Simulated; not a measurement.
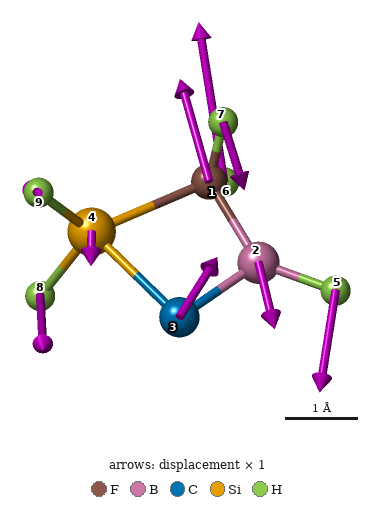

A relaxation of CH5BFSi (charge +1). The starting structure is drawn; purple arrows show the displacements, at their true length. The two geometries are superimposed by the best rigid fit.

A ball-and-stick model, seen at a tilt.



All numbers below come from RKS PBE-D4/def2-SVP. (force threshold 0.03 eV/Å; at most 250 steps)

**What happened in the run?**

Over 37 accepted moves (40 points after the start) the energy falls by 1361.0 kJ/mol. The largest force component goes from 8.6 to 0.006 eV/Å. The line search rejected the trial steps at points 29, 37, 39 of the run, counted from 0. The forces were under the threshold at step 28 (counted from 0), but the run went on from there. The largest move after the best rigid fit is that of H6, 2.28 Å. Largest moves by element: H 2.28 Å, F 1.65 Å, C 1.17 Å, B 1.07 Å, Si 0.54 Å. Near-neighbour distances that change, for instance: F1–B2 1.550 → 4.232 Å, C3–H7 2.966 → 1.113 Å, F1–Si4 1.846 → 3.220 Å, F1–H7 0.910 → 2.020 Å. New bonds form: C3–H7 (2.97 → 1.11 Å). Bonds break: F1–B2 (1.55 → 4.23 Å), F1–H7 (0.91 → 2.02 Å), F1–Si4 (1.85 → 3.22 Å). Bond angles that change, for instance: C3–B2–H5 116.0° → 177.1°, B2–C3–Si4 90.1° → 120.7°, C3–Si4–H8 102.1° → 120.4°. Cost: 69 s on 2 threads of Intel Xeon Platinum 8175M @ 2.50GHz, with other jobs on the host.
